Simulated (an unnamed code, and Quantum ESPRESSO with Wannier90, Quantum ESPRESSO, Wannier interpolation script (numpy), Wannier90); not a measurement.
# 2H PtTe2 monolayer in the unnamed code and in Quantum ESPRESSO with Wannier90

The same cell of 2H PtTe2 monolayer goes through two programs. Which numbers are robust?

Main program and level: unnamed code, and Quantum ESPRESSO with Wannier90; PBE, plane waves, spinors with spin–orbit coupling; Wannier interpolation.

### Step 1. The structure

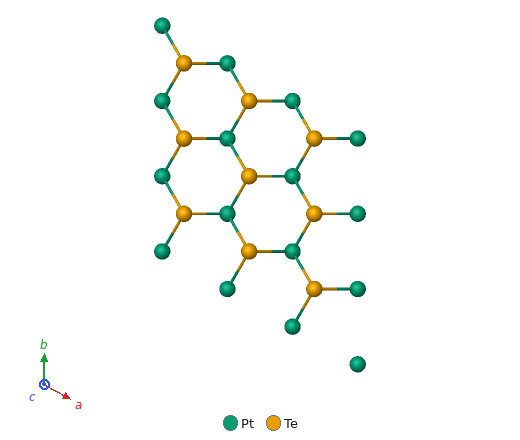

Start, viewed from above; platinum teal, tellurium orange. 3×3×1 cells are drawn. Bonds to atoms that aren't drawn are left out. Some periodic images of atoms are drawn too.

The cell holds 3 atoms: 1 Pt and 2 Te. Cell: a = 3.491 Å, b = 3.491 Å, c = 16.550 Å, α = 90.0°, β = 90.0°, γ = 120.0°. own sheet built from covalent radii, 13 A of vacuum; start for a relaxation. Vacuum lies along c.

 

### Step 2. Coarse relaxation

The built sheet is only a guess, so atoms and in-plane cell are relaxed first, cheaply: no spin–orbit coupling and a coarse mesh. The height of the cell is held.

Contents of input.yaml:

```yaml
crystal:
  lattice:
    - [3.49076, 0.0, 0.0]
    - [-1.74538, 3.023087, 0.0]
    - [0.0, 0.0, 16.55]
  atoms:
    - { symbol: Pt, position: [0.0, 0.0, 0.5] }
    - { symbol: Te, position: [0.33333333, 0.66666667, 0.60721453] }
    - { symbol: Te, position: [0.33333333, 0.66666667, 0.39278547] }
kpoints:
  mp_grid: { grid: [6, 6, 1] }
scf:
  occupations: { method: fermi_dirac, width: 0.05 }
  max_iter: 100
  lower_state_search: "off"
hamiltonian:
  xc: pbe
  pseudopotentials: { kind: paw, paw: { folder: soft_1 } }
relax:
  adjacent_minimum: "off"
  f_tol: 0.05
  max_steps: 40
  cell: { fix: [c, alpha, beta] }
```

On the command line:

```sh
$ dft run input.yaml --threads 4 --pin off --max-ram 10240MiB --backend cpu --events-out ev --progress --plain --runs-dir out
```

Numbers of over 12 decimals in the logs are rounded to 6 here.

Output:

```text
Engine: dft, aarch64-unknown-linux-gnu
Pseudopotentials: kind: paw
Pseudopotential: Pt, paw, valence charge 18, recommended cutoff 420 eV (normal), soft_1/Pt.paw
Pseudopotential: Te, paw, valence charge 16, recommended cutoff 420 eV (normal), soft_1/Te.paw
Functional definition: PBE
  parameter kappa = 0.804
  parameter beta = 0.066725
  exchange = pbe_x(kappa = kappa, mu = beta*pi^2/3)
[...]
F+E_penalty+E_count = -26485.01800750 eV   max|allowed force component| = 2.881e-3 eV/Å   (the final SCF, on the basis selected at the relaxed cell)
  cell:  # Å, volume = 214.4976 Å³
    - [3.868538, 4.1941802694093105e-17, 0]
    - [-1.934269, 3.350252, 0]
    - [0, 0, 16.55]
  atoms:
    - { symbol: Pt, position: [3.7007434429898756e-17, 3.289549685743082e-17, 0.5] }
    - { symbol: Te, position: [0.333333, 0.666667, 0.595069] }
    - { symbol: Te, position: [0.333333, 0.666667, 0.404931] }
[key lines of the parts left out:]
SCF converged after 7 iterations
Free energy (F): -26485.018007 eV
Fermi energy:    1.971681 eV
P = ⅓ Tr σ = 0.0175 GPa (0.175 kbar)
```

Wall time 8.2 s (4 threads of Arm Neoverse V1, shared host); peak memory 0.48 GiB; 29 s of CPU time.

Step by step:

| step | energy less that of the first step (eV) | largest force component (eV/Å) | pressure (GPa) | volume (Å³) |
| --- | --- | --- | --- | --- |
| 1 | 0.0000 | 0.4581 | 3.60 | 174.65 |
| 2 | -0.2333 | 0.9240 | -0.80 | 192.50 |
| 3 | -0.4616 | 0.1831 | -0.19 | 210.81 |
| 4 | -0.4662 | 0.0640 | 0.08 | 214.19 |
| 5 | -0.4667 | 0.0018 | 0.00 | 213.55 |
| 6* | -0.4740 | 0.0037 | 0.05 | 213.55 |
| 7 | -0.4743 | 0.0029 | 0.02 | 214.50 |
| 8* | -0.4743 | 0.0029 | 0.02 | 214.50 |

Relaxation steps marked * repeat the geometry before them on a plane-wave basis chosen anew for their cell, so energy and pressure can jump there.

Forces are held to the 12 operations that the run works with; a distortion that breaks them can't arise in this run.

| cell as run | before | after | change |
| --- | --- | --- | --- |
| a (Å) | 3.491 | 3.869 | +10.8 % |
| b (Å) | 3.491 | 3.869 | +10.8 % |

The atoms that moved most (Å, along periodic axes as changes of fractional coordinates times the final cell, across vacuum about the mean position):

| atom | dx | dy | dz | length |
| --- | --- | --- | --- | --- |
| Te2 | 0.000 | 0.000 | -0.201 | 0.201 |
| Te3 | 0.000 | 0.000 | 0.201 | 0.201 |

The relaxed structure:

```
Pt Te
1.0
     3.86854    0.00000    0.00000
    -1.93427    3.35025    0.00000
     0.00000    0.00000   16.55000
Pt Te
1 2
Direct
  0.00000 0.00000 0.50000
  0.33333 0.66667 0.59507
  0.33333 0.66667 0.40493
```

### Step 3. Relaxation

A finer mesh and a tighter force limit carry the relaxation on; a new start also renews the basis for the changed cell.

input.yaml, the sections that differ from step 2:

```yaml
crystal:
  lattice:
    - [3.8685382672, 0.0, 0.0]
    - [-1.9342691336, 3.3502524149, 0.0]
    - [0.0, 0.0, 16.55]
  atoms:
    - { symbol: Pt, position: [0.0, 0.0, 0.5] }
    - { symbol: Te, position: [0.3333333333, 0.6666666667, 0.595069329] }
    - { symbol: Te, position: [0.3333333333, 0.6666666667, 0.404930671] }
kpoints:
  mp_grid: { grid: [7, 7, 1] }
relax:
  adjacent_minimum: "off"
  f_tol: 0.01
  max_steps: 60
  cell: { fix: [c, alpha, beta] }
# scf, hamiltonian: as in step 2
```

Output:

```text
[...]
Crystal: 3 atoms, lattice volume = 214.498 Å³
Basis set: ecut = 420 eV, 4243 PW (Γ), exchange–correlation on 54×54×240 points (8 copies of the dense FFT grid, shifted against one another)
Bands: 30, of which v1, the nominal top of the filled ones, is band 25 counted from 1 (24 counted from 0)
Symmetry: 12 space group operations
[...]
k-points: 8 of 49 (time reversal used)
[...]
0.000000       0.000000       0.001903
  P = ⅓ Tr σ = 0.0120 GPa (0.120 kbar)
--- Relaxed structure (4 steps of the walk, 4 accepted, 1 SCFs on fresh bases) ---
[...]
cell:  # Å, volume = 218.0063 Å³
    - [3.900051, 0.0, 0.0]
    - [-1.950025, 3.377543, 0.0]
    - [0.0, 0.0, 16.55]
  atoms:
    - { symbol: Pt, position: [0, -2.8783559898885975e-17, 0.5] }
    - { symbol: Te, position: [0.333333, 0.666667, 0.593486] }
    - { symbol: Te, position: [0.333333, 0.666667, 0.406514] }
[key lines of the parts left out:]
SCF converged after 7 iterations
Free energy (F): -26485.024066 eV
Fermi energy:    1.950138 eV
```

Elapsed: 5.7 s, on 4 threads; peak memory 0.49 GiB.

Relaxation path:

| step | energy less that of the first step (eV) | largest force component (eV/Å) | pressure (GPa) | volume (Å³) |
| --- | --- | --- | --- | --- |
| 1 | 0.0000 | 0.1083 | 0.00 | 214.50 |
| 2 | -0.0002 | 0.2234 | 0.39 | 217.87 |
| 3 | -0.0042 | 0.0080 | 0.06 | 217.44 |
| 4 | -0.0043 | 0.0009 | 0.01 | 218.01 |
| 5* | -0.0046 | 0.0008 | 0.01 | 218.01 |

Relaxation steps marked * repeat the geometry before them on a plane-wave basis chosen anew for their cell, so energy and pressure can jump there.

Forces are held to the 12 operations that the run works with; a distortion that breaks them can't arise in this run.

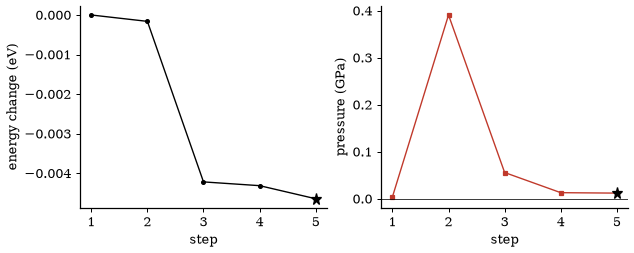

Energy and pressure along the relaxation. Stars mark steps on a basis chosen anew.

| cell as run | before | after | change |
| --- | --- | --- | --- |
| a (Å) | 3.869 | 3.900 | +0.8 % |
| b (Å) | 3.869 | 3.900 | +0.8 % |

The atoms that moved most (Å, along periodic axes as changes of fractional coordinates times the final cell, across vacuum about the mean position):

| atom | dx | dy | dz | length |
| --- | --- | --- | --- | --- |
| Te3 | 0.000 | 0.000 | 0.026 | 0.026 |
| Te2 | 0.000 | 0.000 | -0.026 | 0.026 |

The relaxed structure:

```cif
data_structure
_symmetry_space_group_name_H-M 'P 1'
_symmetry_Int_Tables_number 1
_cell_length_a 3.9001
_cell_length_b 3.9001
_cell_length_c 16.5500
_cell_angle_alpha 90.000
_cell_angle_beta 90.000
_cell_angle_gamma 120.000
_cell_volume 218.01
loop_
_atom_site_label
_atom_site_type_symbol
_atom_site_fract_x
_atom_site_fract_y
_atom_site_fract_z
_atom_site_occupancy
Pt1 Pt 0.00000 0.00000 0.50000 1
Te2 Te 0.33333 0.66667 0.59349 1
Te3 Te 0.33333 0.66667 0.40651 1
```

### Step 4. Self-consistent run, the unnamed code

Without spin–orbit coupling the spin Hall conductivity of a non-magnetic crystal vanishes, so the run uses two-component states. It also sets the energy scale for the windows of the Wannier step. A path through the zone is solved too, as a test for the model.

Contents of input.yaml:

```yaml
crystal:
  lattice:
    - [3.900050647, 0.0, 0.0]
    - [-1.9500253235, 3.3775429363, 0.0]
    - [0.0, 0.0, 16.55]
  atoms:
    - { symbol: Pt, position: [0.0, 0.0, 0.5] }
    - { symbol: Te, position: [0.3333333333, 0.6666666667, 0.5934856599] }
    - { symbol: Te, position: [0.3333333333, 0.6666666667, 0.4065143401] }
kpoints:
  mp_grid: { grid: [6, 6, 1] }
  band_path:
    path:
      - [0.0, 0.0, 0.0]
      - [0.5, 0.0, 0.0]
      - [0.3333333333, 0.3333333333, 0.0]
      - [0.0, 0.0, 0.0]
    npoints: 15
scf:
  occupations: { method: fermi_dirac, width: 0.05 }
  n_extra_bands: 8
  max_iter: 120
  lower_state_search: "off"
hamiltonian:
  xc: pbe
  pseudopotentials: { kind: paw_fr, paw: { folder: soft_1 } }
magnetization:
  noncollinear: true
  spin_orbit: true
output:
  write_bands: true
  eigenvalues: true
checkpoint:
  write: ck
```

Output:

```text
[...]
non-collinear run that drives no moment, with spin-orbit: no starting moment large enough to seed its density (crystal.atoms[].spin), no starting occupations that ask for one, no magnetisation constraint and no magnetic field, so the semilocal B_xc is pinned to zero
Crystal: 3 atoms, lattice volume = 218.006 Å³
Basis set: ecut = 420 eV, 4315 PW (Γ)
[...]
k-point 0: bands = [... 46 lower, 2.4700, 2.4700, 2.7210, 2.7210, 2.9460, 2.9460, 3.2688, 3.2688, ... 4 higher]
  k-point 1: bands = [... 46 lower, 1.5695, 1.5695, 1.8786, 1.8786, 2.2292, 2.2292, 3.0391, 3.0391, ... 4 higher]
  k-point 2: bands = [... 46 lower, 0.3909, 0.3909, 0.9646, 0.9646, 2.5652, 2.5652, 3.1778, 3.1778, ... 4 higher]
  k-point 6: bands = [... 46 lower, -0.8642, -0.8532, 0.3444, 1.0072, 1.9584, 2.0110, 3.2646, 3.4265, ... 4 higher]
[key lines of the parts left out:]
SCF converged after 8 iterations
Magnetization: |M| = 0.0000 μB,  M = (+0.0000, +0.0000, +0.0000) μB
Free energy (F): -26525.105836 eV
Fermi energy:    1.948046 eV
```

Run time: 30 s. Hardware: 4 threads; peak memory 1.2 GiB.

Read from the output:

```yaml
fermi_energy: 1.948 eV
```

The run, held to time reversal, converged; its Fermi energy lies at 1.95 eV on this program's zero.

### Step 5. Topological invariants

The run restarts from the converged density, follows the filled states over planes of the zone, and reads parities where the symmetry of the state allows it.

input.yaml, the sections that differ from step 4:

```yaml
kpoints:
  mp_grid: { grid: [6, 6, 1] }
checkpoint:
  read: ck
output:
  topological_invariants: true
# crystal, scf, hamiltonian, magnetization: as in step 4
```

Output:

```text
[...]
Crystal: 3 atoms, lattice volume = 218.006 Å³
Basis set: ecut = 420 eV, 4315 PW (Γ)
Bands: 58, of which v1, the nominal top of the filled ones, is band 50 counted from 1 (49 counted from 0)
Symmetry: 12 space group operations + 12 with time reversal
[...]
k-points: 7 of 36 (time reversal used)
[...]
--- Topological invariants of the lowest 50 bands, as many as the electrons (of this functional, at the state reached) ---
  two sampled axes: the sheet's index is ν = 1
  bands 50 and 51 are separated throughout the plane, as estimated from the states at the SCF's k-points
  smallest direct gap kept (no minimum is searched for): 0.1018 eV, known to 1.1e-3 eV, at k = (0.1128, 0.7795, 0.0000) in reciprocal vectors
  plane       ν
  k3 = 0      1
[key lines of the parts left out:]
Converged-ψ floor refinement (derivative, response, wavefunction or occupation consumer): ⟨swp⟩=8.0  Hψ=2921  notcnv=0
SCF converged after 2 iterations
Magnetization: |M| = 0.0000 μB,  M = (+0.0000, +0.0000, +0.0000) μB
Free energy (F): -26525.105836 eV
Fermi energy:    1.948079 eV
```

The job ended after 34 s (4 threads; peak memory 1.6 GiB; 2.1 min of CPU time).

Planes of the zone:

| normal | place | result |
| --- | --- | --- |
| b3 | centre | ν = 1 |

The Z₂ index is 1: the filled bands are those of a quantum spin Hall system, with protected edge states across the direct gap. But these bands overlap the next ones in energy by 0.84 eV, so the system conducts: the index belongs to the lowest 50 bands, and no quantised response follows.

### Step 6. The Wannier set

Hall sums need up to millions of k-points, far too many to solve directly. Wannier functions carry the Hamiltonian from a coarse mesh to any point. States in the frozen window are kept exactly on the mesh, and the wide outer window gives the s and p orbitals states to project on.

Trial orbitals: Pt 6s, Pt 5d, Te 5s and Te 5p (28 spinor functions). The windows are counted from the Fermi energy of the run before: outer to 10.0 eV above it, frozen to 1.7 eV.

Edit input.yaml of step 5 so:

```diff
@@ -25,2 +25,10 @@
 output:
-  topological_invariants: true
+  wannier:
+    kmesh: [4, 4, 1]
+    projections:
+      - { species: Pt, l: s, shell: 6 }
+      - { species: Pt, l: d, shell: 5 }
+      - { species: Te, l: s, shell: 5 }
+      - { species: Te, l: p, shell: 5 }
+    seedname: w
+    disentanglement: { window: [-11.71, 11.95], frozen_window: [-11.71, 3.65] }
```

Output:

```text
[...]
Crystal: 3 atoms, lattice volume = 218.006 Å³
Basis set: ecut = 420 eV, 4315 PW (Γ)
Bands: 58, of which v1, the nominal top of the filled ones, is band 50 counted from 1 (49 counted from 0)
Symmetry: 12 space group operations + 12 with time reversal
[...]
k-points: 7 of 36 (time reversal used)
Projection manifold: j_resolved (fully-relativistic pseudo-atomic orbitals)
[...]
k-point 0: bands = [... 46 lower, 2.4700, 2.4700, 2.7210, 2.7210, 2.9460, 2.9460, 3.2688, 3.2688, ... 4 higher]
  k-point 1: bands = [... 46 lower, 1.5696, 1.5696, 1.8786, 1.8786, 2.2292, 2.2292, 3.0391, 3.0391, ... 4 higher]
  k-point 2: bands = [... 46 lower, 0.3909, 0.3909, 0.9646, 0.9646, 2.5652, 2.5652, 3.1778, 3.1778, ... 4 higher]
  k-point 6: bands = [... 46 lower, -0.8641, -0.8532, 0.3445, 1.0072, 1.9584, 2.0110, 3.2647, 3.4265, ... 4 higher]
[key lines of the parts left out:]
SCF converged after 2 iterations
Magnetization: |M| = 0.0000 μB,  M = (+0.0000, +0.0000, +0.0000) μB
Free energy (F): -26525.105836 eV
Fermi energy:    1.948079 eV
```

The job ended after 45 s (4 threads; peak memory 1.3 GiB; 2.9 min of CPU time).

The run warns that some states missed the solver's threshold; the test on the path below shows whether that reached the model.

The run wrote the overlaps, projections and energies for the next step.

### Step 7. Berry-phase sums

The spin Berry curvature peaks sharply where spin–orbit coupling splits states near the Fermi energy, so the sum is repeated on finer meshes, and a temperature smooths the occupation step.

A script picks the subspace from the projections, lowers the spread by a short descent, and takes spin and orbital operators from the orthonormalised projections. Pairs of states closer than 0.02 eV are damped in the spin and orbital sums (the key broadening serves the optics alone). Meshes are rounded to multiples of the Wannier mesh, and the results are averaged over the point group, which imposes its zeros and equalities. The tops of the windows are set anew from the energies on the Wannier mesh. The cell holds 16.6 Å along the normal, vacuum included. Logs give S/cm of that cell; tables and results give the sheet's conductance, and components with a current or field along the normal have no meaning.

Contents of berry.in:

```
seed = w
model = projections
fermi_energy = 1.94805
temperature = 300
threads = 4
electrons = 22
meshes = 48 48 1  104 104 1  156 156 1
reduce_mesh = true
outer_window = -11.71 11.63
frozen_window = -11.71 3.90
subspace_iterations = 15
spread_steps = 150
start = atomic
broadening = 0.2
plane = -0.5 -0.5 -0.0  1 0 0  0 1 0
plane_points = 61
node_window = 0.2
node_mesh = 14
bands_file = bands.tsv
path = 0 0 0  0.5 -0 0  0.33333333 0.33333333 0  0 0 0
check_window = 1.5
```

On the command line:

```sh
$ python berry.py berry.in
```

Output:

```text
Wannier interpolation of Berry-phase quantities

 bands 82, functions 28, k-points 16 (4 4 1), neighbours 8
 states in the outer window: 48 to 53; frozen: 26 to 26
 subspace: Omega_I = 38.7139 A^2 after 15 iterations; least singular value of the projections 4.52e-01; spread descent 125 steps; share on the trial orbitals 0.9889
 total spread 46.9212 A^2
   n      centre (A)                     spread (A^2)
   1    0.0000    0.0140    8.2750     2.9419
   2    0.0000    0.0140    8.2750     2.9419
   3    0.0000    0.0009    8.2750     1.1138
   4    0.0000    0.0009    8.2750     1.1138
   5    0.0000   -0.0086    8.2750     1.1212
   6    0.0000   -0.0086    8.2750     1.1212
[...]
sums are averaged over 24 operations of the point group (12 with time reversal)
 Fermi level of the model for 22 electrons at 300 K: 2.0766 eV (+129 meV from the typed one)

 bands on the path within 1.5 eV of the Fermi level: miss against the run's own, r.m.s. 34.4 meV, largest 126 meV (621 levels)
 model ready after 3 s

 anomalous Hall conductivity at the Fermi level (S/cm)
   mesh            T = 0: yz          zx          xy    |  T: yz          zx          xy       seconds   points summed
   48   48    1          0.0         0.0         0.0  |         0.0         0.0         0.0       1.0      2304
  104  104    1          0.0         0.0         0.0  |         0.0         0.0         0.0       0.6      1120
  156  156    1          0.0         0.0         0.0  |         0.0         0.0         0.0       1.1      2352
 mesh 48 48 1: spin Hall z:xy x:yz y:zx      78.0     -14.4      57.6; orbital     766.6    -140.4     196.5; Nernst   0.000   0.000   0.000
 mesh 104 104 1: spin Hall z:xy x:yz y:zx      63.9     -13.8      64.4; orbital     769.6    -143.8     185.3; Nernst   0.000   0.000   0.000
 mesh 156 156 1: spin Hall z:xy x:yz y:zx      63.8     -14.1      64.3; orbital     769.4    -143.7     185.4; Nernst   0.000   0.000   0.000
 largest part removed by the averaging on the shifted mesh 48 48 1 (noise of model and mesh): ahc 0, shc 4, ohc 11

 at the Fermi level, T = 300 K: states below 22.000, density of states 3.015 /eV a cell
[...]
plasma energies xx yy zz (eV):    2.560    2.560    0.000
[...]
spin Hall conductivity ((hbar/e) S/cm); rows current, columns field
   x         0.0        0.0        0.0
             0.0        0.0      -14.1
             0.0      -64.3        0.0
   y         0.0        0.0       14.1
             0.0        0.0        0.0
            64.3        0.0        0.0
   z         0.0       63.8        0.0
           -63.8        0.0        0.0
             0.0        0.0        0.0
 orbital (atom-centred) Hall conductivity ((hbar/e) S/cm); rows current, columns field
   x         0.0        0.0        0.0
             0.0        0.0     -143.7
             0.0     -185.4        0.0
   y         0.0        0.0      143.7
             0.0        0.0        0.0
           185.4        0.0        0.0
   z         0.0      769.4        0.0
          -769.4        0.0        0.0
             0.0        0.0        0.0
[...]
curvature map on 61 x 61 points: largest |Omega| x y z (A^2)        0.0        0.0       81.8

 touching points of neighbouring bands within 0.2 eV: 8 found (1 s; the search isn't exhaustive)
    k (fractional)              lower band  E-EF (eV)  Chern number
  -0.1219   0.1496   0.0000       21       0.022 line or unresolved
   0.1585   0.0142   0.0000       21      -0.133 line or unresolved
  -0.1130   0.0065   0.0000       19       0.104 line or unresolved
   0.2165   0.3162   0.0000       23       0.145 line or unresolved
   0.3254   0.2092   0.0000       23       0.167 line or unresolved
  -0.2610  -0.2736   0.0000       23       0.035 line or unresolved
  -0.2766   0.2758   0.0000       23       0.175 line or unresolved
   0.2584  -0.2581   0.0000       23       0.094 line or unresolved

 done after 8 s
```

Elapsed: 8.1 s, on 4 threads; peak memory 0.13 GiB.

Counting electrons on the dense mesh moves the Fermi energy by +129 meV from the typed one; the mesh and smearing of the self-consistent run and the miss of the model all enter. All sums of the script use the moved value.

The model follows the run's bands within 1.5 eV of the Fermi energy to 34 meV r.m.s. and 126 meV at worst, inside the 50 and 400 meV that were set as limits.

On the meshes from coarse to fine the spin Hall component z:xy at 300 K reads 0.333, 0.273 and 0.273 (hbar/e) e²/h. The last step changes it by under 1 %.

T = 300 K, mesh [156, 156, 1]. Spin Hall conductivity, z:xy against shift of the Fermi energy, zero at the neutral filling:

| shift of the Fermi energy (eV) | spin Hall conductivity, z:xy ((hbar/e) e²/h) |
| --- | --- |
| -1.50 | 0.285 |
| -1.25 | 0.018 |
| -1.00 | -0.21 |
| -0.75 | 0.091 |
| -0.50 | 0.176 |
| -0.25 | 0.326 |
| 0.00 | 0.273 |
| 0.25 | 0.798 |
| 0.50 | 1.73 |
| 0.75 | 1.78 |
| 1.00 | 2.31 |
| 1.25 | 0.019 |
| 1.50 | -0.041 |

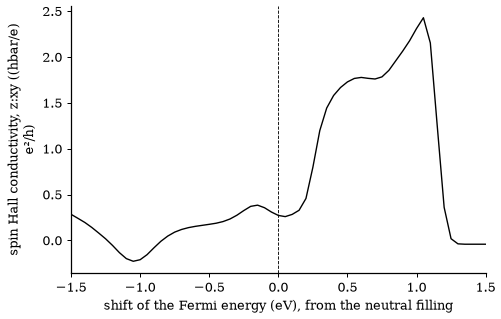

Spin Hall conductivity, z:xy against shift of the Fermi energy.

(Continued in part 2 of 2.)

[Logs and program files are shortened in this print: banners, set-up blocks, solver, clock and traceback lines can be left out without a mark of their own.]

[Logs are printed without paths, hosts, clocks, repeated set-up lines and the standing remarks that a program may print on its own settings, such as how far it seeks lower states.]

[Hosts, paths, dates, database ids (printed as entryN), source tags and the programs' standing remarks are cut or masked in the printed files.]

[Where a cell is said to come from a database of computed structures, the database is the Materials Project.]

[Lattice constants of own cells that a recipe calls measured were typed without a cited source.]

[This study's Quantum ESPRESSO runs used version 7.5.]
